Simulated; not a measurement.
Run report: Si5H10OF4, geometry relaxation (part 2 of 2)

Continued. System: Si5H10OF4. Method: RKS PBE0-D4/def2-TZVP. The geometry is a transition state displaced along its imaginary mode. The reaction was set up to form Si1–O7 and F2–H6 and to break Si1–F2 and H6–O7 (atoms counted from 1 in the order of the input); sticks are drawn by distance alone.

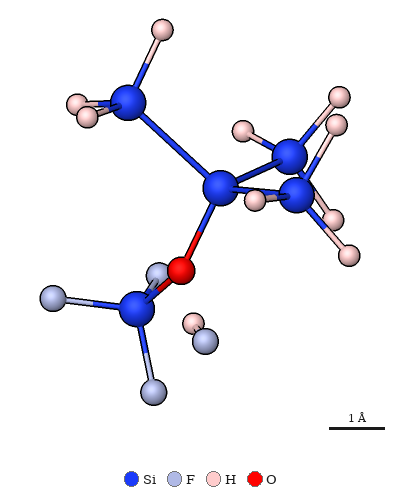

**Figure 1.** The geometry at step 26 of the log (ball-and-stick view, seen at a tilt).

```
mean field -52451.75397705 eV, -1927.5664055807 hartree, gradient 7.8e-6 eV, S^2 0.000000; 1 other end points of the search recorded, 0 dependent functions left out
the calculation of the forces begins
reference -52451.75402504 eV, -1927.5664073442 hartree; 62, 62 occupied and 338, 338 virtual orbitals, 2555 factors
Total energy: -52452.35948959 eV, -1927.5886577561 hartree
Atom 0 at    -1.564841     1.459715    -1.594987 Å, force    -0.000299     0.000332    -0.000672 eV/Å
Atom 1 at    -0.679824     2.638352     1.878394 Å, force    -0.000097    -0.000315    -0.000490 eV/Å
Atom 2 at    -0.626116     1.548956    -2.848919 Å, force    -0.000087     0.000049     0.000728 eV/Å
Atom 3 at    -2.676784     0.396226    -1.901883 Å, force     0.000318     0.000050     0.000149 eV/Å
Atom 4 at    -2.240331     2.851379    -1.362967 Å, force     0.000189    -0.000408     0.000041 eV/Å
Atom 5 at    -0.790881     2.204141     1.058906 Å, force     0.000242     0.000218     0.000338 eV/Å
Atom 6 at    -0.733671     1.060410    -0.280798 Å, force    -0.000659     0.000193    -0.000043 eV/Å
Atom 7 at     0.239276    -0.270525     0.179364 Å, force     0.000719     0.000075    -0.000541 eV/Å
Atom 8 at    -1.034234    -2.233451     0.008378 Å, force    -0.000162     0.000095    -0.000314 eV/Å
Atom 9 at     0.977270     0.007855     2.385686 Å, force    -0.000399     0.000233     0.000215 eV/Å
Atom 10 at     2.079687    -0.393687    -1.269928 Å, force     0.000284    -0.000408     0.000249 eV/Å
Atom 11 at    -0.180700    -3.352344     0.490416 Å, force     0.000124     0.000050     0.000083 eV/Å
Atom 12 at    -2.255118    -2.141382     0.851135 Å, force    -0.000038    -0.000114     0.000060 eV/Å
Atom 13 at    -1.424965    -2.488650    -1.403060 Å, force    -0.000094     0.000007     0.000048 eV/Å
Atom 14 at     1.860962     1.189760     2.528674 Å, force     0.000193    -0.000077     0.000024 eV/Å
Atom 15 at    -0.154918     0.058261     3.341930 Å, force     0.000067     0.000121     0.000224 eV/Å
Atom 16 at     1.771945    -1.228479     2.635244 Å, force     0.000093    -0.000133    -0.000074 eV/Å
Atom 17 at     2.838596     0.884414    -1.258412 Å, force    -0.000345    -0.000059     0.000086 eV/Å
Atom 18 at     1.642093    -0.697058    -2.657784 Å, force    -0.000084    -0.000052     0.000014 eV/Å
Atom 19 at     2.952655    -1.493794    -0.779390 Å, force     0.000036     0.000144    -0.000126 eV/Å
Dipole moment:     0.202065    -0.476133    -0.165619 e Å
```

## Trajectory as extended XYZ (Å, eV, eV/Å), 5 of the 51 frames kept, from step=1 to step=51
```
20
Properties=species:S:1:pos:R:3:forces:R:3 step=1 energy=-52450.60073
Si   -1.5382    1.6227   -1.1925   -0.1538  -0.3749  -0.2649
F    -1.0171    3.1391    0.1788   -7.4132  13.1823  -4.0059
F    -0.9604    2.6121   -2.2885   -0.0860  -0.2887   0.5494
F    -1.7131    0.2810   -1.9964   -0.2625  -0.5190  -0.5531
F    -3.0298    1.9944   -0.7970    0.7029  -0.1286   0.0109
H    -0.6272    2.4912    0.4060    7.5395 -11.0141   5.0926
O    -0.5038    1.0580   -0.0137   -0.4590  -0.3440  -0.7889
Si    0.3357   -0.3639    0.2787    0.0868  -0.2941  -0.0360
Si   -1.1566   -2.1434   -0.0146    0.0447  -0.0577   0.0132
Si    1.1016   -0.2872    2.4943   -0.0175   0.0132  -0.0323
Si    2.1347   -0.4721   -1.2167   -0.0100  -0.0104   0.0138
H    -0.6877   -3.2681    0.8359   -0.0204  -0.0763   0.0136
H    -2.5041   -1.7083    0.4462    0.0281  -0.0150  -0.0153
H    -1.2132   -2.5837   -1.4307   -0.0194  -0.0254   0.0127
H     1.9139    0.9391    2.7259   -0.0102  -0.0125   0.0003
H    -0.0372   -0.3013    3.4517    0.0098   0.0005  -0.0003
H     1.9516   -1.4870    2.7230   -0.0103   0.0114  -0.0041
H     3.0792    0.6562   -0.9892   -0.0081  -0.0202  -0.0073
H     1.6316   -0.4195   -2.6162    0.0184  -0.0018   0.0225
H     2.8405   -1.7591   -0.9849    0.0402  -0.0247  -0.0209
20
Properties=species:S:1:pos:R:3:forces:R:3 step=13 energy=-52452.31081
Si   -1.6851    1.4127   -1.4078   -0.0085  -0.0115  -0.0019
F    -0.1965    3.3628    1.1040    0.0020  -0.1516  -0.0187
F    -1.0729    2.4605   -2.3958    0.0000  -0.0031  -0.0028
F    -2.0562    0.1191   -2.2208   -0.0055   0.0094   0.0037
F    -2.9924    2.0092   -0.7901    0.0073  -0.0005  -0.0052
H    -0.3056    2.5223    0.7112    0.0128   0.1229   0.0162
O    -0.6356    1.0449   -0.2473   -0.0381   0.0571  -0.0103
Si    0.2636   -0.3354    0.1889    0.0262  -0.0158   0.0020
Si   -1.0773   -2.2502   -0.0347    0.0099  -0.0109   0.0186
Si    0.9251   -0.0889    2.4230    0.0002   0.0023  -0.0001
Si    2.1217   -0.4822   -1.2313    0.0037   0.0055   0.0150
H    -0.4822   -3.2989    0.8367   -0.0060  -0.0098  -0.0006
H    -2.4551   -1.9414    0.4331    0.0007  -0.0039   0.0016
H    -1.1229   -2.7449   -1.4340    0.0035   0.0082  -0.0012
H     1.6446    1.1946    2.6244   -0.0044  -0.0055  -0.0066
H    -0.2488   -0.1617    3.3312   -0.0028   0.0062   0.0013
H     1.8395   -1.2280    2.7075   -0.0074   0.0020  -0.0031
H     3.0822    0.6231   -0.9781    0.0051   0.0001  -0.0055
H     1.6682   -0.4296   -2.6471   -0.0031  -0.0010   0.0012
H     2.7857   -1.7879   -0.9730    0.0042  -0.0002  -0.0034
20
Properties=species:S:1:pos:R:3:forces:R:3 step=26 energy=-52452.34363
Si   -1.6820    1.4074   -1.5222    0.0081   0.0218   0.0180
F    -0.2124    2.8713    1.6241   -0.0017   0.0048   0.0049
F    -0.9051    2.1361   -2.6754   -0.0665  -0.0642   0.0789
F    -2.3177    0.0938   -2.1075    0.0219   0.0803   0.0149
F    -2.8271    2.3519   -1.0179    0.1001  -0.0712  -0.0520
H    -0.4721    2.3425    0.9002   -0.0051  -0.0250  -0.0155
O    -0.7007    1.0557   -0.2989   -0.0737   0.0700  -0.0572
Si    0.2534   -0.2819    0.1747   -0.0083  -0.0009   0.0043
Si   -1.0266   -2.2430   -0.0119    0.0005  -0.0056  -0.0015
Si    0.9243    0.0006    2.4030    0.0146  -0.0031   0.0044
Si    2.1018   -0.4000   -1.2617    0.0148  -0.0113   0.0017
H    -0.3296   -3.3014    0.7674    0.0015   0.0066  -0.0059
H    -2.3814   -2.0200    0.5602    0.0072   0.0007  -0.0013
H    -1.1501   -2.6802   -1.4266   -0.0029   0.0007   0.0059
H     1.9489    1.0615    2.5490    0.0016   0.0042  -0.0033
H    -0.2380    0.2534    3.2903   -0.0064  -0.0056  -0.0095
H     1.5304   -1.3142    2.7544    0.0071  -0.0076   0.0066
H     3.0010    0.7698   -1.0837   -0.0058   0.0026   0.0008
H     1.6381   -0.4541   -2.6747   -0.0063   0.0007   0.0064
H     2.8448   -1.6490   -0.9429   -0.0009   0.0022  -0.0005
20
Properties=species:S:1:pos:R:3:forces:R:3 step=39 energy=-52452.35805
Si   -1.5996    1.4386   -1.5740   -0.0185   0.0124  -0.0197
F    -0.5449    2.7160    1.8121   -0.0032  -0.0054  -0.0059
F    -0.6853    1.6880   -2.8236    0.0045  -0.0032   0.0006
F    -2.5971    0.2808   -1.9322    0.0025   0.0019   0.0049
F    -2.4128    2.7407   -1.2735    0.0024  -0.0009   0.0001
H    -0.7051    2.2493    1.0189    0.0023   0.0052   0.0076
O    -0.7255    1.0620   -0.2817   -0.0001  -0.0022   0.0034
Si    0.2448   -0.2704    0.1783    0.0067  -0.0072   0.0123
Si   -1.0250   -2.2362    0.0020   -0.0038  -0.0008  -0.0022
Si    0.9618    0.0043    2.3925    0.0029   0.0003   0.0014
Si    2.0838   -0.3894   -1.2716    0.0025  -0.0003  -0.0021
H    -0.2147   -3.3330    0.5963    0.0020   0.0001  -0.0008
H    -2.3007   -2.0989    0.7525    0.0007   0.0001   0.0021
H    -1.3183   -2.5602   -1.4186   -0.0008   0.0007  -0.0005
H     1.8883    1.1525    2.5379   -0.0007  -0.0007  -0.0005
H    -0.1855    0.1131    3.3263    0.0009  -0.0021  -0.0009
H     1.7019   -1.2588    2.6737   -0.0003   0.0015  -0.0023
H     2.9104    0.8425   -1.1802   -0.0014  -0.0001  -0.0015
H     1.6260   -0.5755   -2.6741    0.0012  -0.0003   0.0020
H     2.8976   -1.5652   -0.8613    0.0002   0.0010   0.0018
20
Properties=species:S:1:pos:R:3:forces:R:3 step=51 energy=-52452.35944
Si   -1.5648    1.4597   -1.5950   -0.0003   0.0003  -0.0007
F    -0.6798    2.6384    1.8784   -0.0001  -0.0003  -0.0005
F    -0.6261    1.5490   -2.8489   -0.0001   0.0000   0.0007
F    -2.6768    0.3962   -1.9019    0.0003   0.0001   0.0001
F    -2.2403    2.8514   -1.3630    0.0002  -0.0004   0.0000
H    -0.7909    2.2041    1.0589    0.0002   0.0002   0.0003
O    -0.7337    1.0604   -0.2808   -0.0007   0.0002   0.0000
Si    0.2393   -0.2705    0.1794    0.0007   0.0001  -0.0005
Si   -1.0342   -2.2335    0.0084   -0.0002   0.0001  -0.0003
Si    0.9773    0.0079    2.3857   -0.0004   0.0002   0.0002
Si    2.0797   -0.3937   -1.2699    0.0003  -0.0004   0.0002
H    -0.1807   -3.3523    0.4904    0.0001   0.0001   0.0001
H    -2.2551   -2.1414    0.8511    0.0000  -0.0001   0.0001
H    -1.4250   -2.4886   -1.4031   -0.0001   0.0000   0.0000
H     1.8610    1.1898    2.5287    0.0002  -0.0001   0.0000
H    -0.1549    0.0583    3.3419    0.0001   0.0001   0.0002
H     1.7719   -1.2285    2.6352    0.0001  -0.0001  -0.0001
H     2.8386    0.8844   -1.2584   -0.0003  -0.0001   0.0001
H     1.6421   -0.6971   -2.6578   -0.0001  -0.0001   0.0000
H     2.9527   -1.4938   -0.7794    0.0000   0.0001  -0.0001
```

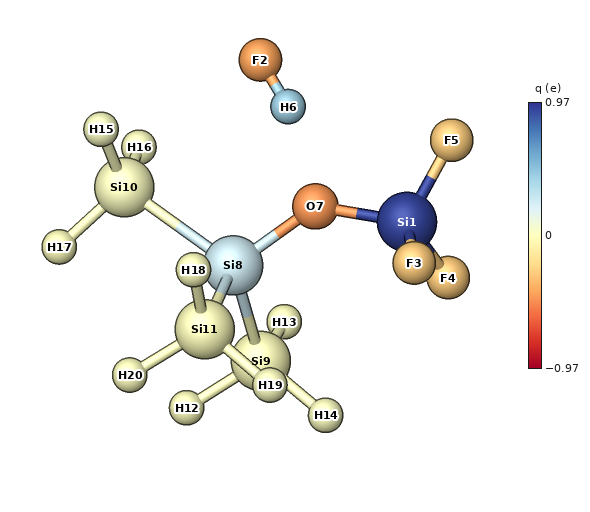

**Figure 2.** Mulliken charges, as the colour of each atom (ball-and-stick view, seen at a tilt; atoms are numbered from 1 in the order of the input; Mulliken charges depend strongly on the basis). By element: Si −0.01 to +0.92, F −0.41 to −0.26, H −0.01 to +0.42 and O −0.45 e.

The run was set up as follows.

## Input file
```yaml
crystal:
  periodic: [false, false, false]
  atoms:
    - {symbol: Si, position_ang: [-1.538194, 1.622720, -1.192528]}
    - {symbol: F, position_ang: [-1.017120, 3.139111, 0.178798]}
    - {symbol: F, position_ang: [-0.960435, 2.612089, -2.288537]}
    - {symbol: F, position_ang: [-1.713139, 0.280989, -1.996385]}
    - {symbol: F, position_ang: [-3.029812, 1.994386, -0.797027]}
    - {symbol: H, position_ang: [-0.627228, 2.491220, 0.406022]}
    - {symbol: O, position_ang: [-0.503819, 1.057968, -0.013725]}
    - {symbol: Si, position_ang: [0.335714, -0.363913, 0.278734]}
    - {symbol: Si, position_ang: [-1.156628, -2.143367, -0.014626]}
    - {symbol: Si, position_ang: [1.101584, -0.287202, 2.494288]}
    - {symbol: Si, position_ang: [2.134700, -0.472136, -1.216735]}
    - {symbol: H, position_ang: [-0.687738, -3.268062, 0.835925]}
    - {symbol: H, position_ang: [-2.504096, -1.708334, 0.446199]}
    - {symbol: H, position_ang: [-1.213216, -2.583744, -1.430680]}
    - {symbol: H, position_ang: [1.913949, 0.939053, 2.725892]}
    - {symbol: H, position_ang: [-0.037247, -0.301274, 3.451666]}
    - {symbol: H, position_ang: [1.951557, -1.486997, 2.723007]}
    - {symbol: H, position_ang: [3.079173, 0.656150, -0.989182]}
    - {symbol: H, position_ang: [1.631588, -0.419509, -2.616164]}
    - {symbol: H, position_ang: [2.840505, -1.759050, -0.984943]}
basis:
  gaussian: {orbitals: def2-TZVP}
hamiltonian: {xc: pbe0, dispersion: d4}
relax: {f_tol: 0.005, max_steps: 200}
```

Command:
```bash
dft run in.yaml --threads 4 --pin off --events-out ev --progress --plain --max-ram 66560MiB --backend cuda --devices 0, --max-vram 37GiB
```

## Key numbers

```tsv
quantity	value
outcome	converged
total energy	−52452.3595 eV
mean-field energy	−52451.7540 eV
dispersion energy	−0.6055 eV
SCF solution under orbital rotations	stable
largest force (length of the vector) at the end	0.001 eV/Å
dipole moment	2.61 D
hardware	4 CPU threads and a GPU, shared host
wall time	97 s (CPU time 3.1 min)
peak memory	1.1 GiB
```

Hardware: one NVIDIA H100 GPU, with 4 threads of AMD EPYC 7R13. The machine and GPU were shared, and the program was a development build.
